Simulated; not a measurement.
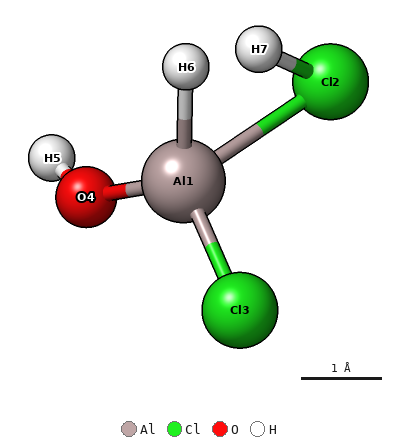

*The structure as given in the input (ball-and-stick view, seen at an oblique angle; atoms are numbered from 1 in the order of the input). Sticks mark near contacts.*

Bond lengths as drawn: Al–Cl 2.09 to 2.42 Å, Al–H 1.67 Å, Al–O 1.67 Å, Cl–H 1.47 Å and H–O 0.94 Å.

# Molecular dynamics, with input and output: AlH3Cl2O (part 1 of 3)

The run: molecular dynamics of AlH3Cl2O. Method and program: RHF/def2-SVP.

It belongs to a series of runs on one base structure; here: dynamics from the highest image of the converged band. Figures and captions count atoms from 1; the log counts them from 0 in places.

What the program printed
```
Engine: dft, aarch64-unknown-linux-gnu
Functional definition: HF
  exchange = exact_x
  correlation = 0
819 factors; integrals over basis functions are off by at most 2.7e-4 eV
mean field evaluation 1: about -33663.2024 eV, gradient 3.7e1 eV
mean field evaluation 2: about -33663.2068 eV, gradient 3.7e1 eV
mean field evaluation 4: about -33666.1235 eV, gradient 2.2e0 eV
mean field evaluation 8: about -33666.1432 eV, gradient 5.3e-5 eV
mean field -33666.14316669 eV, -1237.2079416444 hartree, gradient 6.6e-6 eV, S^2 0.000000; 0 other end points of the search recorded, 0 dependent functions left out
the calculation of the forces begins
reference -33666.14316669 eV, -1237.2079416444 hartree; 29, 29 occupied and 54, 54 virtual orbitals, 819 factors
md step     0: t =     0.00 fs  T =   100.0 K  F+E_penalty+E_count = -33666.14316669 eV  E_kin = 0.064630 eV  conserved = -33666.07853669 eV  (27 SCF iters)
these checks for a lower state are left out or cut short: starts, cluster_reference, orbital_swaps, neighbouring_geometries, increment
819 factors; integrals over basis functions are off by at most 2.7e-4 eV
mean field evaluation 16: about -33666.1412 eV, gradient 1.1e-4 eV
mean field -33666.14117476 eV, -1237.2078684422 hartree, gradient 2.6e-5 eV, S^2 0.000000; 0 other end points of the search recorded, 0 dependent functions left out
the calculation of the forces begins
reference -33666.14117476 eV, -1237.2078684422 hartree; 29, 29 occupied and 54, 54 virtual orbitals, 819 factors
md step     1: t =     0.50 fs  T =    97.0 K  F+E_penalty+E_count = -33666.14117476 eV  E_kin = 0.062696 eV  conserved = -33666.07847925 eV  (25 SCF iters)
[... from here on the SCF iterations and repeated set-up lines of each step are left out, up to the last step ...]
md step     2: t =     1.00 fs  T =    89.3 K  F+E_penalty+E_count = -33666.13607852 eV  E_kin = 0.057727 eV  conserved = -33666.07835106 eV  (25 SCF iters)
md step     3: t =     1.50 fs  T =    79.9 K  F+E_penalty+E_count = -33666.12985785 eV  E_kin = 0.051634 eV  conserved = -33666.07822394 eV  (26 SCF iters)
md step     4: t =     2.00 fs  T =    71.7 K  F+E_penalty+E_count = -33666.12449637 eV  E_kin = 0.046338 eV  conserved = -33666.07815824 eV  (25 SCF iters)
md step     5: t =     2.50 fs  T =    66.3 K  F+E_penalty+E_count = -33666.12103066 eV  E_kin = 0.042853 eV  conserved = -33666.07817789 eV  (25 SCF iters)
md step     6: t =     3.00 fs  T =    63.3 K  F+E_penalty+E_count = -33666.11916815 eV  E_kin = 0.040905 eV  conserved = -33666.07826296 eV  (26 SCF iters)
md step     7: t =     3.50 fs  T =    60.7 K  F+E_penalty+E_count = -33666.11760576 eV  E_kin = 0.039249 eV  conserved = -33666.07835696 eV  (26 SCF iters)
md step     8: t =     4.00 fs  T =    56.5 K  F+E_penalty+E_count = -33666.11492085 eV  E_kin = 0.036529 eV  conserved = -33666.07839160 eV  (26 SCF iters)
md step     9: t =     4.50 fs  T =    50.0 K  F+E_penalty+E_count = -33666.11062344 eV  E_kin = 0.032296 eV  conserved = -33666.07832764 eV  (26 SCF iters)
md step    10: t =     5.00 fs  T =    42.6 K  F+E_penalty+E_count = -33666.10573066 eV  E_kin = 0.027539 eV  conserved = -33666.07819202 eV  (26 SCF iters)
md step    11: t =     5.50 fs  T =    37.5 K  F+E_penalty+E_count = -33666.10232176 eV  E_kin = 0.024247 eV  conserved = -33666.07807506 eV  (26 SCF iters)
md step    12: t =     6.00 fs  T =    37.3 K  F+E_penalty+E_count = -33666.10216628 eV  E_kin = 0.024099 eV  conserved = -33666.07806719 eV  (26 SCF iters)
md step    13: t =     6.50 fs  T =    42.1 K  F+E_penalty+E_count = -33666.10537232 eV  E_kin = 0.027189 eV  conserved = -33666.07818309 eV  (26 SCF iters)
md step    14: t =     7.00 fs  T =    49.2 K  F+E_penalty+E_count = -33666.11017084 eV  E_kin = 0.031824 eV  conserved = -33666.07834655 eV  (26 SCF iters)
md step    15: t =     7.50 fs  T =    55.1 K  F+E_penalty+E_count = -33666.11405250 eV  E_kin = 0.035599 eV  conserved = -33666.07845369 eV  (25 SCF iters)
md step    16: t =     8.00 fs  T =    57.1 K  F+E_penalty+E_count = -33666.11533873 eV  E_kin = 0.036889 eV  conserved = -33666.07844946 eV  (25 SCF iters)
md step    17: t =     8.50 fs  T =    55.2 K  F+E_penalty+E_count = -33666.11404670 eV  E_kin = 0.035694 eV  conserved = -33666.07835301 eV  (25 SCF iters)
md step    18: t =     9.00 fs  T =    51.7 K  F+E_penalty+E_count = -33666.11162993 eV  E_kin = 0.033400 eV  conserved = -33666.07823033 eV  (25 SCF iters)
md step    19: t =     9.50 fs  T =    49.2 K  F+E_penalty+E_count = -33666.10997488 eV  E_kin = 0.031825 eV  conserved = -33666.07815001 eV  (25 SCF iters)
md step    20: t =    10.00 fs  T =    49.8 K  F+E_penalty+E_count = -33666.11032504 eV  E_kin = 0.032173 eV  conserved = -33666.07815160 eV  (25 SCF iters)
md step    21: t =    10.50 fs  T =    53.3 K  F+E_penalty+E_count = -33666.11265498 eV  E_kin = 0.034424 eV  conserved = -33666.07823091 eV  (28 SCF iters)
md step    22: t =    11.00 fs  T =    57.9 K  F+E_penalty+E_count = -33666.11573737 eV  E_kin = 0.037395 eV  conserved = -33666.07834191 eV  (26 SCF iters)
md step    23: t =    11.50 fs  T =    61.1 K  F+E_penalty+E_count = -33666.11787278 eV  E_kin = 0.039458 eV  conserved = -33666.07841476 eV  (25 SCF iters)
md step    24: t =    12.00 fs  T =    61.2 K  F+E_penalty+E_count = -33666.11797618 eV  E_kin = 0.039584 eV  conserved = -33666.07839229 eV  (25 SCF iters)
md step    25: t =    12.50 fs  T =    59.1 K  F+E_penalty+E_count = -33666.11643966 eV  E_kin = 0.038167 eV  conserved = -33666.07827223 eV  (25 SCF iters)
md step    26: t =    13.00 fs  T =    57.3 K  F+E_penalty+E_count = -33666.11512810 eV  E_kin = 0.037003 eV  conserved = -33666.07812507 eV  (25 SCF iters)
md step    27: t =    13.50 fs  T =    59.2 K  F+E_penalty+E_count = -33666.11628941 eV  E_kin = 0.038237 eV  conserved = -33666.07805260 eV  (25 SCF iters)
md step    28: t =    14.00 fs  T =    66.4 K  F+E_penalty+E_count = -33666.12102395 eV  E_kin = 0.042916 eV  conserved = -33666.07810766 eV  (25 SCF iters)
md step    29: t =    14.50 fs  T =    77.8 K  F+E_penalty+E_count = -33666.12849913 eV  E_kin = 0.050251 eV  conserved = -33666.07824775 eV  (25 SCF iters)
md step    30: t =    15.00 fs  T =    90.1 K  F+E_penalty+E_count = -33666.13658117 eV  E_kin = 0.058209 eV  conserved = -33666.07837189 eV  (25 SCF iters)
md step    31: t =    15.50 fs  T =   100.5 K  F+E_penalty+E_count = -33666.14335268 eV  E_kin = 0.064952 eV  conserved = -33666.07840070 eV  (25 SCF iters)
md step    32: t =    16.00 fs  T =   108.3 K  F+E_penalty+E_count = -33666.14833064 eV  E_kin = 0.070004 eV  conserved = -33666.07832647 eV  (25 SCF iters)
md step    33: t =    16.50 fs  T =   115.2 K  F+E_penalty+E_count = -33666.15262342 eV  E_kin = 0.074422 eV  conserved = -33666.07820174 eV  (25 SCF iters)
md step    34: t =    17.00 fs  T =   123.9 K  F+E_penalty+E_count = -33666.15814424 eV  E_kin = 0.080046 eV  conserved = -33666.07809854 eV  (25 SCF iters)
md step    35: t =    17.50 fs  T =   136.8 K  F+E_penalty+E_count = -33666.16649675 eV  E_kin = 0.088427 eV  conserved = -33666.07806984 eV  (25 SCF iters)
md step    36: t =    18.00 fs  T =   154.7 K  F+E_penalty+E_count = -33666.17813919 eV  E_kin = 0.100010 eV  conserved = -33666.07812926 eV  (25 SCF iters)
md step    37: t =    18.50 fs  T =   176.3 K  F+E_penalty+E_count = -33666.19217188 eV  E_kin = 0.113925 eV  conserved = -33666.07824655 eV  (25 SCF iters)
md step    38: t =    19.00 fs  T =   198.8 K  F+E_penalty+E_count = -33666.20682111 eV  E_kin = 0.128462 eV  conserved = -33666.07835900 eV  (25 SCF iters)
md step    39: t =    19.50 fs  T =   219.8 K  F+E_penalty+E_count = -33666.22042795 eV  E_kin = 0.142028 eV  conserved = -33666.07839954 eV  (25 SCF iters)
md step    40: t =    20.00 fs  T =   238.5 K  F+E_penalty+E_count = -33666.23247667 eV  E_kin = 0.154138 eV  conserved = -33666.07833893 eV  (25 SCF iters)
md step    41: t =    20.50 fs  T =   256.5 K  F+E_penalty+E_count = -33666.24401466 eV  E_kin = 0.165799 eV  conserved = -33666.07821606 eV  (25 SCF iters)
md step    42: t =    21.00 fs  T =   276.8 K  F+E_penalty+E_count = -33666.25702444 eV  E_kin = 0.178901 eV  conserved = -33666.07812298 eV  (25 SCF iters)
md step    43: t =    21.50 fs  T =   301.5 K  F+E_penalty+E_count = -33666.27302353 eV  E_kin = 0.194889 eV  conserved = -33666.07813459 eV  (25 SCF iters)
md step    44: t =    22.00 fs  T =   330.6 K  F+E_penalty+E_count = -33666.29193759 eV  E_kin = 0.213695 eV  conserved = -33666.07824258 eV  (28 SCF iters)
md step    45: t =    22.50 fs  T =   361.8 K  F+E_penalty+E_count = -33666.31221275 eV  E_kin = 0.233851 eV  conserved = -33666.07836164 eV  (25 SCF iters)
md step    46: t =    23.00 fs  T =   392.5 K  F+E_penalty+E_count = -33666.33207979 eV  E_kin = 0.253677 eV  conserved = -33666.07840317 eV  (24 SCF iters)
md step    47: t =    23.50 fs  T =   421.7 K  F+E_penalty+E_count = -33666.35089346 eV  E_kin = 0.272550 eV  conserved = -33666.07834371 eV  (24 SCF iters)
md step    48: t =    24.00 fs  T =   450.7 K  F+E_penalty+E_count = -33666.36952721 eV  E_kin = 0.291296 eV  conserved = -33666.07823163 eV  (24 SCF iters)
md step    49: t =    24.50 fs  T =   482.0 K  F+E_penalty+E_count = -33666.38967261 eV  E_kin = 0.311525 eV  conserved = -33666.07814711 eV  (25 SCF iters)
md step    50: t =    25.00 fs  T =   517.5 K  F+E_penalty+E_count = -33666.41262929 eV  E_kin = 0.334476 eV  conserved = -33666.07815307 eV  (25 SCF iters)
md step    51: t =    25.50 fs  T =   557.1 K  F+E_penalty+E_count = -33666.43833077 eV  E_kin = 0.360065 eV  conserved = -33666.07826626 eV  (25 SCF iters)
md step    52: t =    26.00 fs  T =   598.2 K  F+E_penalty+E_count = -33666.46507623 eV  E_kin = 0.386625 eV  conserved = -33666.07845172 eV  (25 SCF iters)
md step    53: t =    26.50 fs  T =   636.6 K  F+E_penalty+E_count = -33666.49007274 eV  E_kin = 0.411436 eV  conserved = -33666.07863655 eV  (26 SCF iters)
md step    54: t =    27.00 fs  T =   668.2 K  F+E_penalty+E_count = -33666.51057974 eV  E_kin = 0.431843 eV  conserved = -33666.07873706 eV  (26 SCF iters)
md step    55: t =    27.50 fs  T =   690.9 K  F+E_penalty+E_count = -33666.52519865 eV  E_kin = 0.446498 eV  conserved = -33666.07870023 eV  (26 SCF iters)
md step    56: t =    28.00 fs  T =   705.7 K  F+E_penalty+E_count = -33666.53465842 eV  E_kin = 0.456116 eV  conserved = -33666.07854290 eV  (26 SCF iters)
md step    57: t =    28.50 fs  T =   716.6 K  F+E_penalty+E_count = -33666.54151818 eV  E_kin = 0.463162 eV  conserved = -33666.07835579 eV  (26 SCF iters)
md step    58: t =    29.00 fs  T =   728.0 K  F+E_penalty+E_count = -33666.54876253 eV  E_kin = 0.470512 eV  conserved = -33666.07825021 eV  (26 SCF iters)
md step    59: t =    29.50 fs  T =   742.4 K  F+E_penalty+E_count = -33666.55811398 eV  E_kin = 0.479837 eV  conserved = -33666.07827681 eV  (26 SCF iters)
md step    60: t =    30.00 fs  T =   759.5 K  F+E_penalty+E_count = -33666.56926094 eV  E_kin = 0.490871 eV  conserved = -33666.07839030 eV  (26 SCF iters)
md step    61: t =    30.50 fs  T =   776.8 K  F+E_penalty+E_count = -33666.58051501 eV  E_kin = 0.502020 eV  conserved = -33666.07849504 eV  (25 SCF iters)
md step    62: t =    31.00 fs  T =   791.8 K  F+E_penalty+E_count = -33666.59024495 eV  E_kin = 0.511721 eV  conserved = -33666.07852443 eV  (25 SCF iters)
md step    63: t =    31.50 fs  T =   803.8 K  F+E_penalty+E_count = -33666.59793701 eV  E_kin = 0.519468 eV  conserved = -33666.07846907 eV  (26 SCF iters)
md step    64: t =    32.00 fs  T =   813.8 K  F+E_penalty+E_count = -33666.60431281 eV  E_kin = 0.525936 eV  conserved = -33666.07837696 eV  (26 SCF iters)
md step    65: t =    32.50 fs  T =   823.7 K  F+E_penalty+E_count = -33666.61064621 eV  E_kin = 0.532342 eV  conserved = -33666.07830458 eV  (26 SCF iters)
md step    66: t =    33.00 fs  T =   834.9 K  F+E_penalty+E_count = -33666.61789342 eV  E_kin = 0.539604 eV  conserved = -33666.07828907 eV  (26 SCF iters)
md step    67: t =    33.50 fs  T =   847.6 K  F+E_penalty+E_count = -33666.62611005 eV  E_kin = 0.547775 eV  conserved = -33666.07833514 eV  (27 SCF iters)
md step    68: t =    34.00 fs  T =   860.2 K  F+E_penalty+E_count = -33666.63438661 eV  E_kin = 0.555971 eV  conserved = -33666.07841551 eV  (26 SCF iters)
md step    69: t =    34.50 fs  T =   870.8 K  F+E_penalty+E_count = -33666.64129792 eV  E_kin = 0.562819 eV  conserved = -33666.07847897 eV  (26 SCF iters)
md step    70: t =    35.00 fs  T =   877.6 K  F+E_penalty+E_count = -33666.64569434 eV  E_kin = 0.567209 eV  conserved = -33666.07848535 eV  (26 SCF iters)
md step    71: t =    35.50 fs  T =   880.4 K  F+E_penalty+E_count = -33666.64740810 eV  E_kin = 0.568989 eV  conserved = -33666.07841921 eV  (26 SCF iters)
md step    72: t =    36.00 fs  T =   880.6 K  F+E_penalty+E_count = -33666.64743966 eV  E_kin = 0.569116 eV  conserved = -33666.07832323 eV  (26 SCF iters)
md step    73: t =    36.50 fs  T =   880.4 K  F+E_penalty+E_count = -33666.64728343 eV  E_kin = 0.569007 eV  conserved = -33666.07827596 eV  (26 SCF iters)
md step    74: t =    37.00 fs  T =   881.0 K  F+E_penalty+E_count = -33666.64773360 eV  E_kin = 0.569403 eV  conserved = -33666.07833011 eV  (26 SCF iters)
md step    75: t =    37.50 fs  T =   881.4 K  F+E_penalty+E_count = -33666.64808982 eV  E_kin = 0.569630 eV  conserved = -33666.07846025 eV  (26 SCF iters)
md step    76: t =    38.00 fs  T =   878.8 K  F+E_penalty+E_count = -33666.64652935 eV  E_kin = 0.567954 eV  conserved = -33666.07857556 eV  (26 SCF iters)
md step    77: t =    38.50 fs  T =   870.9 K  F+E_penalty+E_count = -33666.64145270 eV  E_kin = 0.562864 eV  conserved = -33666.07858895 eV  (32 SCF iters)
md step    78: t =    39.00 fs  T =   857.7 K  F+E_penalty+E_count = -33666.63278472 eV  E_kin = 0.554306 eV  conserved = -33666.07847914 eV  (34 SCF iters)
md step    79: t =    39.50 fs  T =   841.8 K  F+E_penalty+E_count = -33666.62231928 eV  E_kin = 0.544025 eV  conserved = -33666.07829476 eV  (33 SCF iters)
md step    80: t =    40.00 fs  T =   827.6 K  F+E_penalty+E_count = -33666.61298963 eV  E_kin = 0.534871 eV  conserved = -33666.07811854 eV  (34 SCF iters)
md step    81: t =    40.50 fs  T =   819.4 K  F+E_penalty+E_count = -33666.60758539 eV  E_kin = 0.529561 eV  conserved = -33666.07802420 eV  (33 SCF iters)
md step    82: t =    41.00 fs  T =   819.3 K  F+E_penalty+E_count = -33666.60758379 eV  E_kin = 0.529535 eV  conserved = -33666.07804877 eV  (33 SCF iters)
md step    83: t =    41.50 fs  T =   826.8 K  F+E_penalty+E_count = -33666.61256199 eV  E_kin = 0.534379 eV  conserved = -33666.07818277 eV  (33 SCF iters)
md step    84: t =    42.00 fs  T =   838.6 K  F+E_penalty+E_count = -33666.62037667 eV  E_kin = 0.542008 eV  conserved = -33666.07836889 eV  (33 SCF iters)
md step    85: t =    42.50 fs  T =   850.3 K  F+E_penalty+E_count = -33666.62806383 eV  E_kin = 0.549538 eV  conserved = -33666.07852544 eV  (33 SCF iters)
md step    86: t =    43.00 fs  T =   858.0 K  F+E_penalty+E_count = -33666.63311808 eV  E_kin = 0.554538 eV  conserved = -33666.07857963 eV  (35 SCF iters)
md step    87: t =    43.50 fs  T =   860.4 K  F+E_penalty+E_count = -33666.63459021 eV  E_kin = 0.556073 eV  conserved = -33666.07851710 eV  (33 SCF iters)
md step    88: t =    44.00 fs  T =   858.7 K  F+E_penalty+E_count = -33666.63333884 eV  E_kin = 0.554950 eV  conserved = -33666.07838852 eV  (33 SCF iters)
md step    89: t =    44.50 fs  T =   855.6 K  F+E_penalty+E_count = -33666.63122781 eV  E_kin = 0.552942 eV  conserved = -33666.07828535 eV  (33 SCF iters)
md step    90: t =    45.00 fs  T =   853.3 K  F+E_penalty+E_count = -33666.62974956 eV  E_kin = 0.551480 eV  conserved = -33666.07826951 eV  (34 SCF iters)
md step    91: t =    45.50 fs  T =   852.2 K  F+E_penalty+E_count = -33666.62910038 eV  E_kin = 0.550772 eV  conserved = -33666.07832843 eV  (33 SCF iters)
md step    92: t =    46.00 fs  T =   850.9 K  F+E_penalty+E_count = -33666.62835623 eV  E_kin = 0.549959 eV  conserved = -33666.07839695 eV  (33 SCF iters)
md step    93: t =    46.50 fs  T =   848.0 K  F+E_penalty+E_count = -33666.62644623 eV  E_kin = 0.548030 eV  conserved = -33666.07841576 eV  (33 SCF iters)
md step    94: t =    47.00 fs  T =   842.8 K  F+E_penalty+E_count = -33666.62305987 eV  E_kin = 0.544689 eV  conserved = -33666.07837088 eV  (33 SCF iters)
md step    95: t =    47.50 fs  T =   836.4 K  F+E_penalty+E_count = -33666.61888470 eV  E_kin = 0.540595 eV  conserved = -33666.07828998 eV  (33 SCF iters)
md step    96: t =    48.00 fs  T =   830.8 K  F+E_penalty+E_count = -33666.61519166 eV  E_kin = 0.536975 eV  conserved = -33666.07821670 eV  (33 SCF iters)
md step    97: t =    48.50 fs  T =   827.7 K  F+E_penalty+E_count = -33666.61314949 eV  E_kin = 0.534963 eV  conserved = -33666.07818652 eV  (33 SCF iters)
md step    98: t =    49.00 fs  T =   827.9 K  F+E_penalty+E_count = -33666.61325522 eV  E_kin = 0.535042 eV  conserved = -33666.07821283 eV  (33 SCF iters)
md step    99: t =    49.50 fs  T =   830.6 K  F+E_penalty+E_count = -33666.61511939 eV  E_kin = 0.536838 eV  conserved = -33666.07828135 eV  (33 SCF iters)
md step   100: t =    50.00 fs  T =   834.5 K  F+E_penalty+E_count = -33666.61769871 eV  E_kin = 0.539346 eV  conserved = -33666.07835310 eV  (33 SCF iters)
md step   101: t =    50.50 fs  T =   837.9 K  F+E_penalty+E_count = -33666.61991496 eV  E_kin = 0.541535 eV  conserved = -33666.07838014 eV  (34 SCF iters)
md step   102: t =    51.00 fs  T =   840.3 K  F+E_penalty+E_count = -33666.62139210 eV  E_kin = 0.543057 eV  conserved = -33666.07833538 eV  (33 SCF iters)
md step   103: t =    51.50 fs  T =   842.6 K  F+E_penalty+E_count = -33666.62284542 eV  E_kin = 0.544603 eV  conserved = -33666.07824221 eV  (33 SCF iters)
md step   104: t =    52.00 fs  T =   847.2 K  F+E_penalty+E_count = -33666.62569405 eV  E_kin = 0.547520 eV  conserved = -33666.07817391 eV  (33 SCF iters)
md step   105: t =    52.50 fs  T =   855.2 K  F+E_penalty+E_count = -33666.63094313 eV  E_kin = 0.552738 eV  conserved = -33666.07820540 eV  (33 SCF iters)
md step   106: t =    53.00 fs  T =   866.0 K  F+E_penalty+E_count = -33666.63807352 eV  E_kin = 0.559726 eV  conserved = -33666.07834785 eV  (33 SCF iters)
md step   107: t =    53.50 fs  T =   876.3 K  F+E_penalty+E_count = -33666.64489599 eV  E_kin = 0.566367 eV  conserved = -33666.07852867 eV  (32 SCF iters)
md step   108: t =    54.00 fs  T =   882.0 K  F+E_penalty+E_count = -33666.64865106 eV  E_kin = 0.570010 eV  conserved = -33666.07864154 eV  (35 SCF iters)
md step   109: t =    54.50 fs  T =   880.4 K  F+E_penalty+E_count = -33666.64762467 eV  E_kin = 0.569006 eV  conserved = -33666.07861820 eV  (33 SCF iters)
md step   110: t =    55.00 fs  T =   872.2 K  F+E_penalty+E_count = -33666.64219603 eV  E_kin = 0.563730 eV  conserved = -33666.07846641 eV  (34 SCF iters)
md step   111: t =    55.50 fs  T =   861.0 K  F+E_penalty+E_count = -33666.63473465 eV  E_kin = 0.556479 eV  conserved = -33666.07825605 eV  (34 SCF iters)
md step   112: t =    56.00 fs  T =   851.7 K  F+E_penalty+E_count = -33666.62852796 eV  E_kin = 0.550449 eV  conserved = -33666.07807849 eV  (33 SCF iters)
md step   113: t =    56.50 fs  T =   848.4 K  F+E_penalty+E_count = -33666.62635479 eV  E_kin = 0.548349 eV  conserved = -33666.07800591 eV  (33 SCF iters)
```

Timing: the run behind this (7 atoms in its input) needed 4.2 min (wall time) on one thread of Arm Neoverse V1, with a peak memory of 0.15 GiB. Command: `dft run input.yaml --threads 1 --pin off --max-ram 2048MiB --backend cpu --events-out ev --progress --plain --runs-dir out`. The host was shared, and the program was a development build.
